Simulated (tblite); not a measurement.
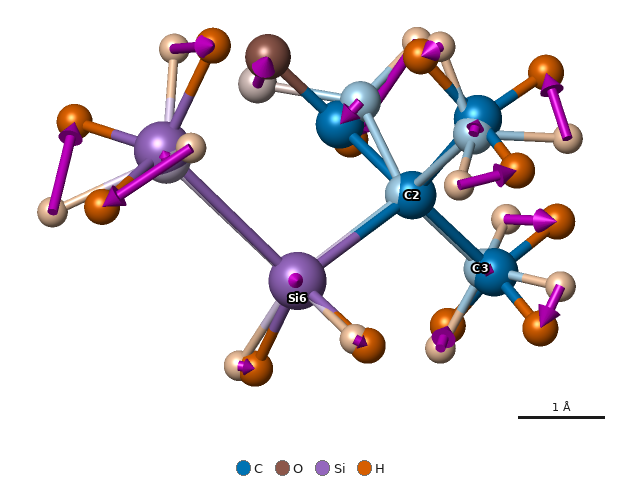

A relaxation of C$_{4}$H$_{12}$OSi$_{2}$. The starting structure is drawn faded, the final one solid; purple arrows show the displacements, at their true length. The two geometries are superimposed by the best rigid fit.

The picture is a ball-and-stick view, seen at a tilt.

These are results of tblite, GFN2-xTB geometry optimisation, gas phase, not measurements. 

Atoms of which element are displaced furthest, and by how much?

Answer. Hydrogen: up to 1.50 Å, against 0.64 Å for oxygen.

What did the optimiser do to the structure, and how much energy did it gain?

Answer. Over 273 geometry steps the energy falls by 21.8 kcal/mol. The atom that moves furthest after the best rigid fit is an H atom (1.50 Å). Largest moves by element: H 1.50 Å, O 0.64 Å, C 0.36 Å, Si 0.16 Å. Near-neighbour distances that change, for instance: C–Si 1.843 → 1.951 Å, Si–Si 2.235 → 2.314 Å, C–H 1.126 → 1.088 Å, H–Si 1.496 → 1.472 Å. Among the angles between lasting bonds that change: C–C–Si 114.7° → 102.0°, Si–Si–H 107.8° → 119.7°, C–Si–H 114.4° → 104.7°. Among other motions, groups turn about C–C by about 60°, Si–Si by about 60°, C–C by about 40°.

The GFN2-xTB geometry optimisation behind this (19 atoms in its input) took 6 s on one thread of Intel Xeon at 2.5 GHz, with a peak memory of 0.18 GiB. The host was shared with other jobs.
